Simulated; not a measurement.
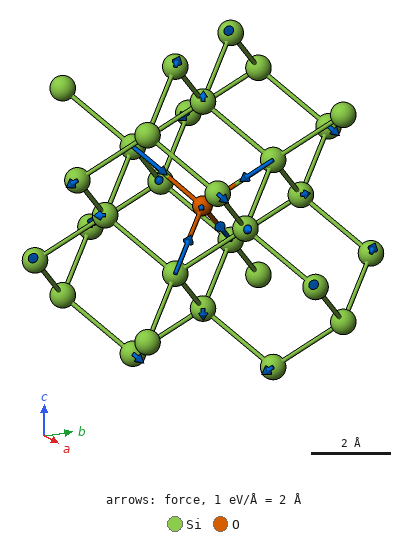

Starting geometry of a defect cell of composition Si16O with the computed forces as blue arrows. A ball-and-stick model of the atoms within 5.8 Å of the atom that moves most (axes of the conventional cell (4 times the calculation's cell) (origin shifted)), seen from a free direction. Lengths and directions refer to the drawn axes.

It is an interstitial O in diamond Si. The run was meant to prepare an end point of a later path (interstitial hop) calculation, from a guessed geometry; whether the relaxed structure still is that end point isn't judged here.

Method: DFT PBE, scalar-relativistic, plane waves, PAW.

Input file:
```yaml
crystal:
  lattice:
    - [0.0, 5.43, 5.43]
    - [5.43, 0.0, 5.43]
    - [5.43, 5.43, 0.0]
  atoms:
    - { symbol: Si, position: [0.0, 0.0, 0.0] }
    - { symbol: Si, position: [0.125, 0.125, 0.125] }
    - { symbol: Si, position: [0.0, 0.0, 0.5] }
    - { symbol: Si, position: [0.125, 0.125, 0.625] }
    - { symbol: Si, position: [0.0, 0.5, 0.0] }
    - { symbol: Si, position: [0.125, 0.625, 0.125] }
    - { symbol: Si, position: [0.0, 0.5, 0.5] }
    - { symbol: Si, position: [0.125, 0.625, 0.625] }
    - { symbol: Si, position: [0.5, 0.0, 0.0] }
    - { symbol: Si, position: [0.625, 0.125, 0.125] }
    - { symbol: Si, position: [0.5, 0.0, 0.5] }
    - { symbol: Si, position: [0.625, 0.125, 0.625] }
    - { symbol: Si, position: [0.5, 0.5, 0.0] }
    - { symbol: Si, position: [0.625, 0.625, 0.125] }
    - { symbol: Si, position: [0.5, 0.5, 0.5] }
    - { symbol: Si, position: [0.625, 0.625, 0.625] }
    - { symbol: O, position: [0.74904816, 0.75481316, 0.74774174], spin: 1.0 }
magnetization:
  spin_polarized: true
basis:
  ecutwfc: 420.0
kpoints:
  mp_grid: { grid: [2, 2, 2] }
hamiltonian:
  xc: pbe
scf:
  occupations: { method: fermi_dirac, width: 0.05 }
  lower_state_search: "off"
relax:
  f_tol: 0.03
  max_steps: 60
  adjacent_minimum: "off"
output:
  write_density: true
  write_potential: true
  elf: true
  volumetric_format: npy
```

Launched with:
```bash
dft run input.yaml --threads 2 --pin off --max-ram 5120MiB --backend cpu --events-out ev --progress --plain --runs-dir out
```

What follows when this structure is relaxed?

It isn't relaxed: the largest force vector, on Si12, is 0.67 eV/Å. The final displacements have little in common with the starting forces (cosine between the two patterns −0.02). O17 moves most: 1.43 Å along [−1 −2 0]. By element the largest moves are O 1.43 Å, Si 0.38 Å. The cell doesn't change. Near-neighbour distances that change, for instance: Si14–O17 2.366 → 3.541 Å, Si3–O17 2.694 → 1.663 Å, Si16–O17 2.361 → 3.075 Å, Si8–O17 2.357 → 1.663 Å. New near contacts form: Si3–O17 (2.69 → 1.66 Å). Among the angles between lasting bonds that change: Si7–Si16–Si11 109.5° → 118.5°, Si6–Si5–Si8 109.5° → 118.3°, Si8–Si7–Si16 109.5° → 100.8°. The energy falls by 3.458 eV per cell of the calculation in 19 accepted moves (20 points after the start). Largest force component: 0.39 eV/Å at the start, 0.012 eV/Å at the end. The line search rejected the trial step at point 4 of the run, counted from 0. The program noted that the starting moments weren't kept. Cost: 98 s on 2 threads of AMD EPYC 9R45 (Zen 5), with other jobs on the host, peak memory 0.85 GiB.

Limits of the set-up: the periodic images lie only 7.7 Å apart, so the values are limited by the cell's size.
